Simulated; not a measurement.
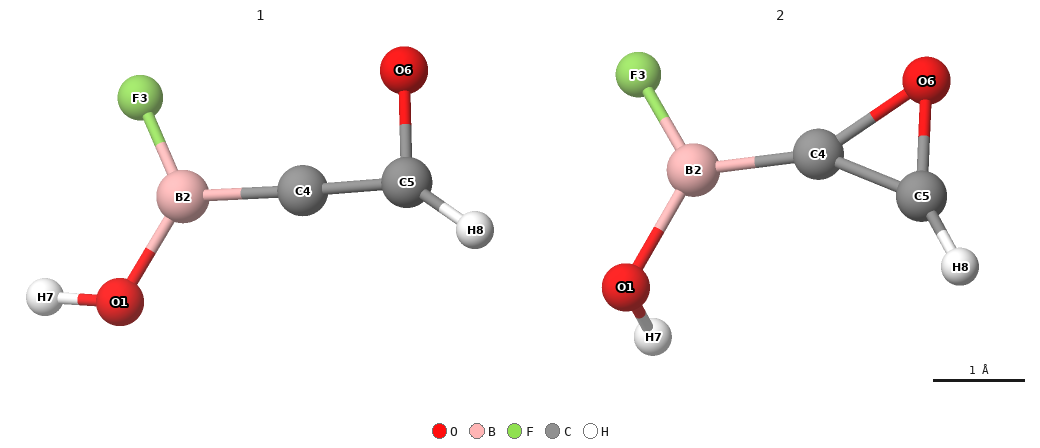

Two geometries of C2H2BFO2, drawn at one scale. One is the start of a relaxation, the other its converged end. Style: ball-and-stick. Shown at a tilt.

Level of theory: RKS PBE0-D4/def2-SVPD. Set-up: no spin polarisation; force threshold 0.015 eV/Å; at most 40 steps.

**Which of the two is the end point?**

Structure 1 is the relaxed one. The run was meant to prepare an end point of a later path (torsion) calculation, from a guessed geometry; whether the relaxed structure still is that end point isn't judged here. Over 12 geometry steps the energy falls by 45.7 kcal/mol. The largest force component goes from 6.5 to 0.011 eV/Å. H7 moves most after the best rigid fit: 1.06 Å. By element the largest moves are H 1.06 Å, C 0.42 Å, O 0.41 Å, F 0.35 Å, B 0.32 Å. Near-neighbour distances that change, for instance: C4–O6 1.446 → 1.743 Å, O1–B2 1.509 → 1.353 Å, C4–C5 1.422 → 1.306 Å, C5–O6 1.400 → 1.303 Å. Among the angles between lasting bonds that change: B2–C4–C5 151.8° → 178.4°, C4–C5–O6 61.6° → 83.8°, O6–C5–H8 151.7° → 130.2°. Among other motions, groups turn about O1–B2 by about 90°. Cost: 54 s on 2 threads of Arm Neoverse V1 (shared host), peak memory 0.32 GiB.
